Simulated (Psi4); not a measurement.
## Run report: CH2P2, polarizability calculation

System: CH2P2, SMILES P#CP.
Method: BP86/cc-pCVQZ, RKS (Psi4 1.11).

The geometry comes from this level: GFN2-xTB.

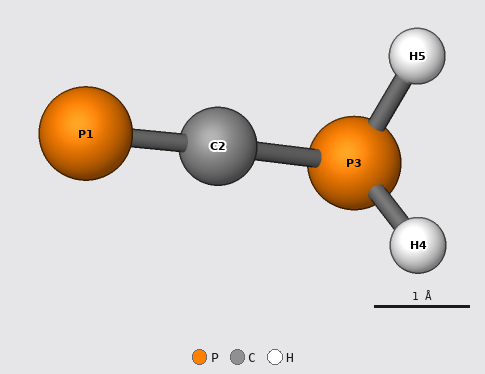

The structure (ball-and-stick view, seen at a tilt; atoms are numbered from 1 in the order of the input).

**Input file (input.dat)**
```
memory 1600 MB

molecule {
  P     -0.34821983    -2.88402442     3.50633013
  C     -0.33901687    -0.87547232     1.34455903
  P     -0.65231456     1.58364718    -0.84168402
  H     -0.59310944     0.04754551    -2.99693556
  H      1.93267960     2.12830405    -1.01226959
  units bohr
  symmetry c1
}

set globals {
  puream               true
  scf_type             df
  dft_radial_points    99
  dft_spherical_points 590
}

result = properties("bp86/cc-pCVQZ", properties=['dipole_polarizabilities'])
```

Machine: 1 thread of Intel Xeon (Sapphire Rapids), 16 GiB of memory available, shared host.

Launched with:
```bash
psi4 input.dat output.dat -n 1
```

**Log**
```
Psi4 1.11 release

   => Loading Basis Set <=

    Name: CC-PCVQZ
    Role: ORBITAL
    Keyword: BASIS

         ---------------------------------------------------------
                                   SCF
                              RKS Reference
                        1 Threads,   1525 MiB Core
         ---------------------------------------------------------

  ==> Geometry <==

    Molecular point group: c1
    Full point group: C1

    Geometry (in Bohr), charge = 0, multiplicity = 1:

       Center              X                  Y                   Z               Mass
    ------------   -----------------  -----------------  -----------------  -----------------
         P            0.095527611888    -2.244367534576     2.260618024878    30.973761998420
         C            0.104730571888    -0.235815434576     0.098846924878    12.000000000000
         P           -0.208567118112     2.223304065424    -2.087396125122    30.973761998420
         H           -0.149361998112     0.687202395424    -4.242647665122     1.007825032230
         H            2.376427041888     2.767960935424    -2.257981695122     1.007825032230

  Running in c1 symmetry.

  Rotational constants: A =      4.41362  B =      0.09484  C =      0.09468 [cm^-1]
  Rotational constants: A = 132317.10088  B =   2843.32683  C =   2838.29453 [MHz]
  Nuclear repulsion =  112.277776279113468

  Charge       = 0
  Multiplicity = 1
  Electrons    = 38
  Nalpha       = 19
  Nbeta        = 19

  ==> Algorithm <==

  SCF Algorithm Type is DF.
  DIIS enabled.
  MOM disabled.
  Fractional occupation disabled.
  Guess Type is SAD.
  Energy threshold   = 1.00e-06
  Density threshold  = 1.00e-06
  Integral threshold = 1.00e-12

  ==> Primary Basis <==

  Basis Set: CC-PCVQZ
    Blend: CC-PCVQZ
    Number of shells: 102
    Number of basis functions: 362
    Number of Cartesian functions: 452
    Spherical Harmonics?: true
    Max angular momentum: 4

  ==> DFT Potential <==

   => LibXC <=

    Version 7.1.2

   => Composite Functional: BP86 <=

    BP86 GGA Exchange-Correlation Functional

    Deriv               =              1
    GGA                 =           TRUE
    Meta                =          FALSE

    Exchange Hybrid     =          FALSE
    MP2 Hybrid          =          FALSE

   => Exchange Functionals <=

    1.0000     XC_GGA_X_B88

   => Correlation Functionals <=

    1.0000     XC_GGA_C_P86

   => LibXC Density Thresholds  <==

    XC_GGA_C_P86:  1.00E-15
    XC_GGA_X_B88:  1.00E-15

   => Molecular Quadrature <=

    Radial Scheme          =       TREUTLER
    Pruning Scheme         =           NONE
    Nuclear Scheme         =       TREUTLER

    Blocking Scheme        =         OCTREE
    BS radius alpha        =              1
    Pruning alpha          =              1
    Radial Points          =             99
    Spherical Points       =            590
    Total Points           =         277727
    Total Blocks           =           2086
    Max Points             =            256
    Max Functions          =            303
    Weights Tolerance      =       1.00E-15

   => Loading Basis Set <=

    Name: (CC-PCVQZ AUX)
    Role: JKFIT
    Keyword: DF_BASIS_SCF

  ==> Integral Setup <==

  DFHelper Memory: AOs need 0.335 GiB; user supplied 0.335 GiB.
  SCF_SUBTYPE=INCORE selected. In-core MEM_DF algorithm will be used.
  Using in-core AOs.

  ==> MemDFJK: Density-Fitted J/K Matrices <==

    J tasked:                   Yes
    K tasked:                    No
    wK tasked:                   No
    Memory [MiB]:               343
    Algorithm:                 Core
    Schwarz Cutoff:           1E-12
    Mask sparsity (%):      14.3173
    Fitting Condition:        1E-10

   => Auxiliary Basis Set <=

  Basis Set: (CC-PCVQZ AUX)
    Blend: DEF2-UNIVERSAL-JKFIT
    Number of shells: 113
    Number of basis functions: 367
    Number of Cartesian functions: 439
    Spherical Harmonics?: true
    Max angular momentum: 4

  Cached 33.4% of DFT collocation blocks in 0.559 [GiB].

  Minimum eigenvalue in the overlap matrix is 3.0585082277E-05.
  Reciprocal condition number of the overlap matrix is 4.2455562955E-06.
    Using symmetric orthogonalization.

  ==> Pre-Iterations <==

  SCF Guess: Superposition of Atomic Densities via on-the-fly atomic UHF (no occupation information).

   -------------------------
    Irrep   Nso     Nmo
   -------------------------
     A        362     362
   -------------------------
    Total     362     362
   -------------------------

  ==> Iterations <==

                           Total Energy        Delta E     RMS |[F,P]|

   @DF-RKS iter SAD:  -721.74179052263776   -7.21742e+02   0.00000e+00
   @DF-RKS iter   1:  -721.49473822935818    2.47052e-01   3.14672e-03 DIIS/ADIIS
   @DF-RKS iter   2:  -718.81540170584765    2.67934e+00   5.40232e-03 DIIS/ADIIS
   @DF-RKS iter   3:  -721.93404933419276   -3.11865e+00   1.43260e-03 DIIS/ADIIS
   @DF-RKS iter   4:  -722.03256795139089   -9.85186e-02   8.62987e-04 DIIS/ADIIS
   @DF-RKS iter   5:  -722.07385537094888   -4.12874e-02   4.29925e-04 DIIS/ADIIS
   @DF-RKS iter   6:  -722.09055375188893   -1.66984e-02   7.29288e-05 DIIS
   @DF-RKS iter   7:  -722.09101328316444   -4.59531e-04   2.76180e-05 DIIS
   @DF-RKS iter   8:  -722.09106473944678   -5.14563e-05   5.01254e-06 DIIS
   @DF-RKS iter   9:  -722.09106615884264   -1.41940e-06   2.39964e-06 DIIS
   @DF-RKS iter  10:  -722.09106655391201   -3.95069e-07   8.02384e-07 DIIS
  Energy and wave function converged.

  ==> Post-Iterations <==

   Electrons on quadrature grid:
      Ntotal   =   38.0000000255 ; deviation = 2.555e-08

    Orbital Energies [Eh]
    ---------------------

    Doubly Occupied:

       1A    -76.360066     2A    -76.341257     3A     -9.936936
       4A     -6.330934     5A     -6.312455     6A     -4.547360
       7A     -4.546626     8A     -4.542682     9A     -4.529192
      10A     -4.527809    11A     -4.524651    12A     -0.677197
      13A     -0.595197    14A     -0.430376    15A     -0.376717
      16A     -0.325100    17A     -0.293304    18A     -0.255355
      19A     -0.230143

    Virtual:

      20A     -0.102130    21A     -0.090112    22A     -0.018231
      23A     -0.003959    24A      0.011585    25A      0.054144
      26A      0.105862    27A      0.111284    28A      0.125721
      29A      0.132048    30A      0.149190    31A      0.150578
      32A      0.164001    33A      0.180391    34A      0.187947
      35A      0.211848    36A      0.225643    37A      0.249678
      38A      0.253541    39A      0.275006    40A      0.275460
      41A      0.282839    42A      0.318579    43A      0.384918
      44A      0.401385    45A      0.432856    46A      0.440852
      47A      0.460685    48A      0.481567    49A      0.510964
      50A      0.518573    51A      0.584542    52A      0.607266
      53A      0.618665    54A      0.629671    55A      0.669911
      56A      0.713545    57A      0.727428    58A      0.737104
      59A      0.762161    60A      0.778931    61A      0.784561
      62A      0.804625    63A      0.806408    64A      0.814685
      65A      0.844115    66A      0.872751    67A      0.886231
      68A      0.896209    69A      0.952862    70A      0.963793
      71A      0.967434    72A      0.985388    73A      0.986004
      74A      0.994577    75A      0.995184    76A      1.029790
      77A      1.064371    78A      1.075721    79A      1.078886
      80A      1.144546    81A      1.153845    82A      1.158466
      83A      1.172719    84A      1.200855    85A      1.211125
      86A      1.292707    87A      1.371515    88A      1.372103
      89A      1.425793    90A      1.443336    91A      1.495508
      92A      1.498020    93A      1.555803    94A      1.558103
      95A      1.657053    96A      1.709354    97A      1.726123
      98A      1.782235    99A      1.797087   100A      1.803979
     101A      1.810794   102A      1.822360   103A      1.902592
     104A      1.918269   105A      1.962097   106A      2.013693
     107A      2.028483   108A      2.049530   109A      2.124080
     110A      2.146520   111A      2.162075   112A      2.201520
     113A      2.218727   114A      2.247402   115A      2.282782
     116A      2.318937   117A      2.411720   118A      2.418041
     119A      2.422979   120A      2.432903   121A      2.460882
     122A      2.487836   123A      2.510654   124A      2.511398
     125A      2.511413   126A      2.521557   127A      2.524337
     128A      2.544108   129A      2.550522   130A      2.569272
     131A      2.582465   132A      2.587156   133A      2.602447
     134A      2.614372   135A      2.664136   136A      2.690211
     137A      2.742764   138A      2.753014   139A      2.766460
     140A      2.793743   141A      2.820314   142A      2.842714
     143A      2.868276   144A      2.872055   145A      2.874901
     146A      2.921733   147A      2.928808   148A      3.062977
     149A      3.071439   150A      3.133821   151A      3.210385
     152A      3.301961   153A      3.323986   154A      3.332698
     155A      3.389439   156A      3.416572   157A      3.484379
     158A      3.507332   159A      3.546119   160A      3.561185
     161A      3.650299   162A      3.695831   163A      3.768209
     164A      3.812519   165A      3.820987   166A      3.832523
     167A      3.888855   168A      3.971461   169A      4.548883
     170A      4.640637   171A      4.720491   172A      4.723853
     173A      4.782591   174A      4.846335   175A      4.876348
     176A      4.891801   177A      4.913061   178A      4.918085
     179A      5.043606   180A      5.411647   181A      5.434377
     182A      5.485737   183A      5.531527   184A      5.556284
     185A      5.666986   186A      5.697373   187A      5.734530
     188A      5.740681   189A      5.779575   190A      5.822452
     191A      5.865983   192A      5.873382   193A      5.917642
     194A      6.016576   195A      6.054304   196A      6.061971
     197A      6.138615   198A      6.160754   199A      6.167402
     200A      6.272815   201A      6.323554   202A      6.348199
     203A      6.504984   204A      6.506443   205A      6.538093
     206A      6.595189   207A      6.630517   208A      6.671027
     209A      6.687780   210A      7.001582   211A      7.106019
     212A      7.246377   213A      7.404775   214A      7.435064
     215A      7.466181   216A      7.780595   217A      7.804282
     218A      7.842478   219A      7.863149   220A      7.900253
     221A      7.935316   222A      7.988206   223A      7.990557
     224A      8.032359   225A      8.058351   226A      8.074661
     227A      8.255396   228A      8.279704   229A      8.280699
     230A      8.418571   231A      8.423492   232A      8.435813
     233A      8.514714   234A      8.531867   235A      8.640335
     236A      8.655271   237A      8.870449   238A      8.950021
     239A      8.956262   240A      9.481916   241A      9.539740
     242A      9.983771   243A     10.275693   244A     13.490572
     245A     13.490725   246A     13.932077   247A     14.072792
     248A     14.236257   249A     14.585875   250A     15.478488
     251A     15.478555   252A     15.498435   253A     15.524193
     254A     15.533649   255A     15.676274   256A     15.683533
     257A     15.736934   258A     15.789506   259A     15.790163
     260A     16.026364   261A     16.066353   262A     16.076055
     263A     16.111017   264A     18.025354   265A     18.030822
     266A     19.201981   267A     22.363186   268A     22.878596
     269A     25.560131   270A     25.576052   271A     25.960260
     272A     25.976055   273A     26.186432   274A     26.188074
     275A     26.274248   276A     26.360103   277A     26.360210
     278A     26.434020   279A     26.448245   280A     26.468871
     281A     26.825404   282A     26.926755   283A     27.206377
     284A     34.996743   285A     38.902567   286A     38.903436
     287A     39.246525   288A     39.347855   289A     39.589574
     290A     39.975444   291A     45.691398   292A     45.691790
     293A     45.694910   294A     45.698486   295A     45.698671
     296A     45.700115   297A     45.700540   298A     45.700763
     299A     45.703771   300A     45.704524   301A     45.704532
     302A     45.707554   303A     45.707568   304A     45.712316
     305A     45.712401   306A     45.716802   307A     45.717787
     308A     45.721628   309A     55.729218   310A     55.729403
     311A     55.730617   312A     55.752192   313A     55.755208
     314A     55.813582   315A     55.817150   316A     55.840203
     317A     55.882493   318A     55.883048   319A     55.958276
     320A     55.971309   321A     55.972118   322A     56.005083
     323A     64.895005   324A     64.900363   325A     65.793592
     326A     66.773110   327A     67.291826   328A     78.539928
     329A     78.541410   330A     78.595149   331A     78.663269
     332A     78.663384   333A     78.725612   334A     78.727850
     335A     78.985184   336A     79.002814   337A     79.048278
     338A     97.161662   339A     97.161820   340A     97.171424
     341A     97.172179   342A     97.184081   343A     97.184509
     344A     97.198879   345A    113.222566   346A    113.230483
     347A    113.434114   348A    113.442531   349A    113.872851
     350A    120.150089   351A    123.320134   352A    123.321140
     353A    123.581311   354A    123.659488   355A    123.852331
     356A    124.171280   357A    222.207780   358A    222.212311
     359A    222.961077   360A    321.169395   361A    323.454959
     362A    504.895218

    Final Occupation by Irrep:
              A
    DOCC [    19 ]
    NA   [    19 ]
    NB   [    19 ]

  @DF-RKS Final Energy:  -722.09106655391201

   => Energetics <=

    Nuclear Repulsion Energy =            112.2777762791134677
    One-Electron Energy =               -1219.9198701837881345
    Two-Electron Energy =                 438.2244769394842479
    DFT Exchange-Correlation Energy =     -52.6734495887215317
    Empirical Dispersion Energy =           0.0000000000000000
    VV10 Nonlocal Energy =                  0.0000000000000000
    Total Energy =                       -722.0910665539120146

Computation Completed

Properties will be evaluated at   0.000000,   0.000000,   0.000000 [a0]

Properties computed using the BP86 density matrix

 Multipole Moments:

 ------------------------------------------------------------------------------------
     Multipole            Electronic (a.u.)      Nuclear  (a.u.)        Total (a.u.)
 ------------------------------------------------------------------------------------

 L = 1.  Multiply by 2.5417464519 to convert [e a0] to [Debye]
 Dipole X            :         -1.0116404            1.1598559            0.1482155
 Dipole Y            :         -1.6193211            1.7243187            0.1049976
 Dipole Z            :          3.0135611           -3.3092193           -0.2956582
 Magnitude           :                                                    0.3469959

 ------------------------------------------------------------------------------------

         ---------------------------------------------------------
                       CPSCF Linear Response Solver
         ---------------------------------------------------------

   ==> Requested Responses <==

    Dipole polarizabilities

   ==> Coupled-Perturbed RKS Solver <==

    Maxiter             =         100
    Convergence         =   1.000E-06
    Number of equations =           3
   -----------------------------------------------------
     Iter   Residual RMS      Max RMS  Remain  Time [s]
   -----------------------------------------------------
    Guess      4.146e+00    4.602e+00       3         9
        1      1.661e+00    2.050e+00       3        18
        2      5.847e-01    7.605e-01       3        27
        3      2.342e-01    2.921e-01       3        36
        4      8.781e-02    9.828e-02       3        45
        5      2.504e-02    2.955e-02       3        54
        6      7.454e-03    8.809e-03       3        63
        7      1.598e-03    1.766e-03       3        71
        8      4.474e-04    5.400e-04       3        80
        9      9.760e-05    9.837e-05       3        89
       10      2.836e-05    3.412e-05       3        97
       11      6.006e-06    7.230e-06       3       106
       12      1.003e-06    1.180e-06       1       115
       13      6.957e-07    2.587e-07       0       119
   -----------------------------------------------------

    Solver has converged.

   ==> Response Properties <==

    => Dipole polarizabilities <=

              X          Y          Z
    ----- ---------- ---------- ----------
      X     46.51579   -0.11990    0.33654
      Y     -0.11991   73.37575  -28.20018
      Z      0.33654  -28.20018   76.20817

	total time  =        154 seconds =       2.57 minutes

    Psi4 run time: 0:02:34.34
```

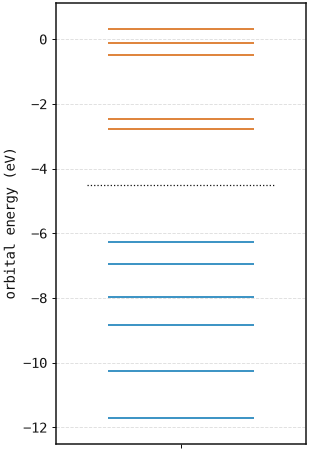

Orbital energies near the frontier; the dotted line parts filled from empty levels, and levels within 0.02 eV of each other stand side by side. Highest filled −6.26 eV, lowest empty −2.78 eV, 3.48 eV apart.

**Key numbers**

| quantity | value |
| --- | --- |
| outcome | converged |
| total energy | −722.091067 hartree |
| basis functions | 362 |
| HOMO | −6.26 eV |
| LUMO | −2.78 eV |
| dipole moment | 0.88 D |
| wall time | 2.6 min |
| peak memory | 1.2 GiB |
